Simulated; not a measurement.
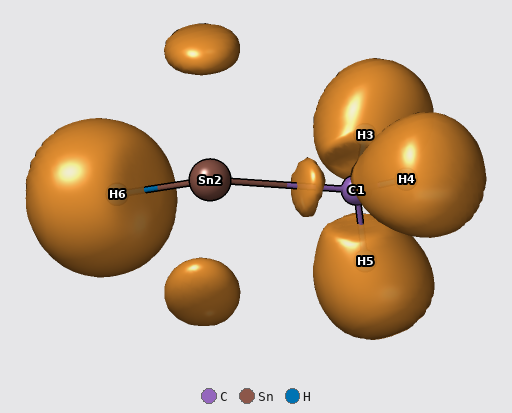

Figure 1: CH4Sn (triplet). Isosurface of the electron localisation function at 0.8 (orange), seen from one side. Only the valence region is drawn (cores and ρ < 0.01 e/Å³ removed).

Geometry: B3LYP-D3(BJ)/def2-SVP; core potentials replace the inner electrons of Sn.

Method: isolated molecule in a Gaussian basis; Kohn-Sham density functional theory, functional PBE0.

```xyz
6

C    -2.2216   -0.6838   -0.5449
Sn   -0.1169   -0.1592   -0.0562
H    -2.6778   -1.1140    0.3569
H    -2.7484    0.2308   -0.8444
H    -2.2040   -1.4071   -1.3713
H     0.9398   -1.4538    0.4603
```

**Describe the localisation domains.**

The surface consists of four regions around hydrogen nuclei, one lobe of the valence shell of C pointing towards Sn (polar bonds) and two lobes on Sn, pointing away from the bonds (non-bonding electrons).

Values along some short contacts:
C–Sn (2.22 Å): the ELF peaks at about 0.90 in the valence shell of C, 0.7 Å from its nucleus, and drops to about 0.20 between the two atoms. C–H (1.10 Å): the ELF climbs to about 1 towards the hydrogen, as it does in any bond to H: a covalent bond by its length.

Timing: the run behind this (6 atoms in its input) took 3.3 s (wall time) on one thread of Intel Xeon 6975P-C (Granite Rapids). Launch command: `dft run input.yaml --threads 1 --pin off --max-ram 2610MiB --events-out events.jsonl --progress --plain --runs-dir runs`. The host was shared, so the time is rough. The program was a development build.
